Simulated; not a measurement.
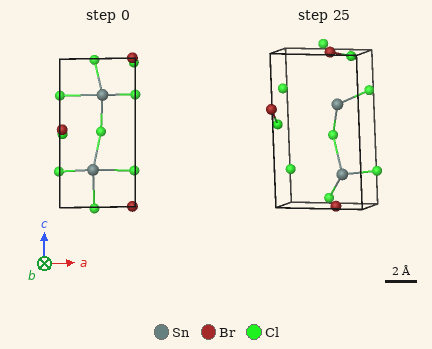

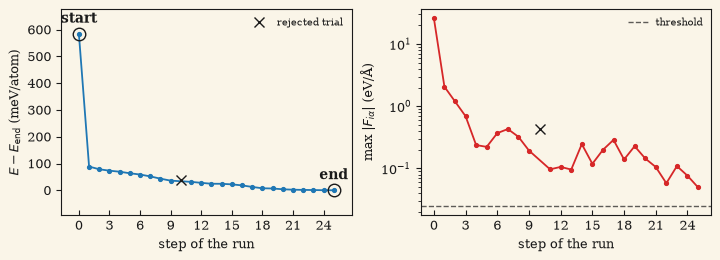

First and last geometry of a relaxation of crystalline SnBrCl3 (a generated structure, set up in P1) (coarse preliminary run), with the history of the run. The picture is a ball-and-stick view of the cell of the calculation, seen along the b axis.

All numbers below come from DFT PBE, scalar-relativistic, plane waves, PAW. Set-up: plane-wave cutoff 420 eV; k-point mesh 4 × 2 × 2; occupations gaussian; smearing width 0.1 eV; no spin polarisation; cell and atoms relaxed; force threshold 0.025 eV/Å; at most 60 steps.

Q: Read the history and describe the run.

A: The run was cut off at its time limit before the relaxation converged, so the last structure is only a point on the way. The largest move relative to the cell is that of a Br atom, 1.60 Å along −a. Largest moves by element: Br 1.60 Å, Sn 1.48 Å, Cl 1.04 Å. The volume changes by +5.5 %, with a 4.895 → 5.628 Å (+15.0 %), b 8.061 → 7.353 Å (−8.8 %), c 9.642 → 10.006 Å (+3.8 %), α 91.0° → 85.9°, β 89.2° → 93.2°, γ 91.2° → 77.0°. Some distances before and after: Cl–Sn 2.538 → 4.559 Å, Br–Cl 3.975 → 2.411 Å, Br–Cl 3.857 → 2.424 Å, Cl–Sn 4.055 → 2.678 Å. New near contacts form: Br–Cl (3.86 → 2.42 Å), Br–Cl (3.98 → 2.41 Å), Cl–Sn (4.05 → 2.68 Å), Cl–Sn (4.12 → 2.84 Å). Near contacts open: Cl–Sn (2.54 → 4.56 Å), Cl–Sn (2.56 → 3.39 Å). Among the angles between lasting bonds that change: Cl–Sn–Cl 76.4° → 93.9°, Cl–Sn–Cl 85.0° → 92.9°. The space group stays P1 (No. 1). Over 24 accepted moves (25 points after the start) the energy falls by 584 meV per atom. The largest force component goes from 26 to 0.05 eV/Å. Pressure: 8.37 GPa at the start and −0.01 GPa at the end. The line search rejected the trial step at point 10 of the run, counted from 0.

The PBE cell relaxation behind this (10 atoms in its input) was stopped at its time limit after 6.4 min of wall time on one thread of Intel Xeon Platinum 8488C (Sapphire Rapids), with a peak memory of 0.63 GiB. The command was `dft run input.yaml --threads 1 --pin off --max-ram 2560MiB --backend cpu --events-out ev --progress --plain --runs-dir out`. The host was shared, so the time is rough. The program was a development build.
